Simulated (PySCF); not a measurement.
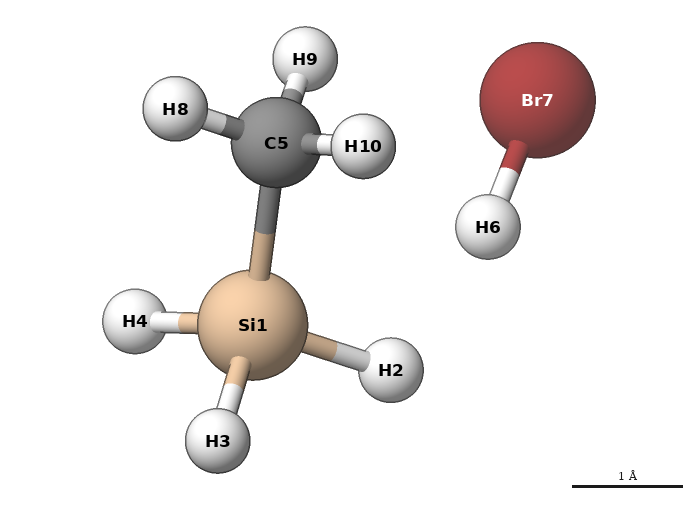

The geometry was computed by an optimisation with PBE0-D4/def2-TZVP. No frequency run is at hand to confirm it as a minimum.

List the bonds and their lengths.

```csv
bond,length (Å)
Si1–H2,1.496
Si1–H3,1.487
Si1–H4,1.486
Si1–C5,1.867
C5–H8,1.092
C5–H9,1.092
C5–H10,1.092
H6–Br7,1.427
```

Time and hardware: the PBE0-D4/def2-TZVP run behind this (10 atoms in its input) took 7.4 min on 4 threads of AMD EPYC. The host was shared with other jobs, which can slow a run.
